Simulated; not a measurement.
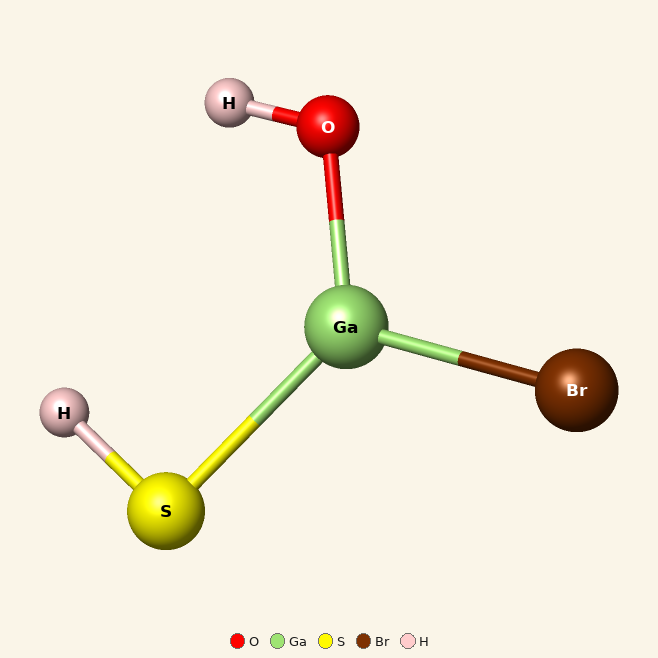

The structure as it stands in the input.

Input file:

```yaml
crystal:
  periodic: [false, false, false]
  atoms:
    - {symbol: O, position_ang: [-0.433158, 0.847442, -1.307751]}
    - {symbol: Ga, position_ang: [-0.173746, -0.536368, -0.228461]}
    - {symbol: S, position_ang: [0.725535, -0.422649, 1.763227]}
    - {symbol: Br, position_ang: [-0.843988, -2.549266, -1.021736]}
    - {symbol: H, position_ang: [-0.141827, 1.689169, -0.950154]}
    - {symbol: H, position_ang: [0.909184, 0.907674, 1.698676]}
basis:
  gaussian: {orbitals: def2-SVP}
hamiltonian: {xc: {name: BLYP}, dispersion: d3bj}
md: {timestep: 1 fs, n_steps: 30, ensemble: nvt_langevin, temperature: 1000, initial_velocities: maxwell_boltzmann, friction: 0.01, seed: 510}
```

Command:

```sh
dft run in.yaml --threads 4 --pin off --events-out ev --progress --plain --max-ram 10444MiB
```

What the program printed (its end):

```
mean field -135324.06410507 eV, -4973.0676299163 hartree, gradient 4.0e-5 eV, S^2 0.000000; 1 other end points of the search recorded, 0 dependent functions left out
the calculation of the forces begins
reference -135324.06443314 eV, -4973.0676419725 hartree; 46, 46 occupied and 60, 60 virtual orbitals, 1164 factors
md step    30: t =    30.00 fs  T =   603.4 K  F+E_penalty+E_count = -135324.36774390 eV  E_kin = 0.467973 eV  (30 SCF iters, 3 dispersion substeps)
Total energy: -135324.36807196 eV, -4973.0788004935 hartree
Atom 0 at    -0.307610     0.849004    -1.648276 Å, force    -0.043750    -1.707314     0.977875 eV/Å
Atom 1 at    -0.260057    -0.439479    -0.240585 Å, force     0.819319     1.448789    -0.464969 eV/Å
Atom 2 at     0.846683    -0.530875     1.848837 Å, force    -0.495624     0.109971    -0.669335 eV/Å
Atom 3 at    -0.762730    -2.525198    -1.091755 Å, force    -0.084896    -0.046803     0.066707 eV/Å
Atom 4 at    -0.398764     1.803822    -1.518046 Å, force     0.024859     0.358549     0.512849 eV/Å
Atom 5 at     1.105126     0.778572     2.197339 Å, force    -0.219907    -0.163192    -0.423127 eV/Å
Dipole moment:    -0.032548     0.574736     0.266933 e Å
```

Self-consistency was reached.

The run behind this (6 atoms in its input) took 28 s of wall time on 4 threads of Intel Xeon Platinum 8175M. The host was shared, so the time is rough. The program was a development build.
